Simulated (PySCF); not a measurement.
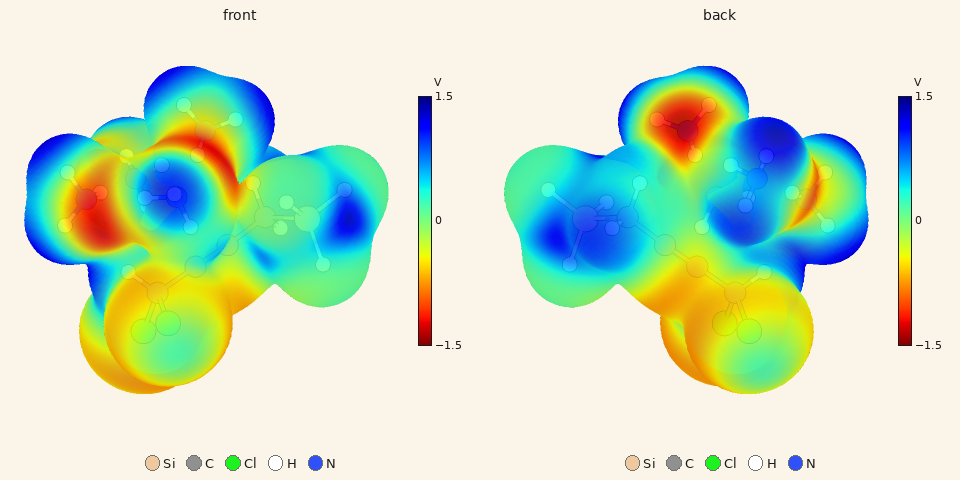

C4H18Cl2N4Si (SMILES [SiH3]CC#CC(Cl)Cl.N.N.N.N). The molecular electrostatic potential painted on the density surface at 0.002 e/bohr³, seen from the front and from behind; red is negative and blue positive.

Geometry: GFN2-xTB.

The calculation used PBE0-D3(BJ)/def2-SVP, SCF density, gas phase (PySCF).

Input file:

```
{"job": {"kind": "inter", "xc": "PBE0", "basis": "def2-SVP", "disp": "d3bj", "pairs": false}, "charge": 0, "multiplicity": 1, "parts": [{"atoms": "0-12", "charge": 0, "multiplicity": 1}, {"atoms": "13-16", "charge": 0, "multiplicity": 1}, {"atoms": "17-20", "charge": 0, "multiplicity": 1}, {"atoms": "21-24", "charge": 0, "multiplicity": 1}, {"atoms": "25-28", "charge": 0, "multiplicity": 1}]}
Si     2.335059     0.519237     1.430411
C      0.588543    -0.262021     1.232492
C      0.274508    -0.450558    -0.153671
C      0.051929    -0.666275    -1.311929
C     -0.198499    -0.912106    -2.697514
Cl     1.088343    -0.159464    -3.712835
Cl    -1.795067    -0.251434    -3.194622
H      3.335217    -0.376089     0.854680
H      2.354012     1.823156     0.760040
H      2.560502     0.690191     2.870703
H     -0.169516     0.377061     1.691834
H      0.561557    -1.239719     1.725239
H     -0.203270    -1.977731    -2.925966
N      2.714984    -2.798111    -1.375116
H      2.474235    -1.837151    -1.612128
H      3.625849    -2.992637    -1.771634
H      2.038877    -3.401846    -1.855782
N     -1.014759    -3.719524    -0.272385
H     -1.516202    -2.849079    -0.383572
H     -1.599761    -4.337709     0.274027
H     -0.187018    -3.515283     0.287671
N      1.631437    -3.480162     1.287776
H      1.751405    -4.497225     1.311013
H      2.009594    -3.163468     0.394924
H      2.256460    -3.119720     1.996994
N      0.560615    -4.494473    -2.623871
H     -0.079575    -4.268810    -1.852148
H      0.061246    -4.353432    -3.505781
H      0.752528    -5.486134    -2.551377
```

Command:

```sh
OMP_NUM_THREADS=1 python cluster_run.py task.json out
```

> Describe the electrostatic potential map.

The most negative region (about −1.2 V) lies over N14, N22 and N26, the most positive (about +1.2 V) over the H and Si atoms. Cl6 shows a σ-hole: about +0.2 V at the tip opposite its bond, against about −0.6 V on its flanks. Cl7 shows a σ-hole: about +0.2 V at the tip opposite its bond, against about −0.6 V on its flanks.

> What dipole moment does the calculation give?

Its dipole moment is 2.95 D.

Time and hardware: the PySCF run behind this (29 atoms in its input) took 2.1 min of wall time on one thread of Intel Xeon 6975P-C, with a peak memory of 1 GiB. The host was shared with other jobs.
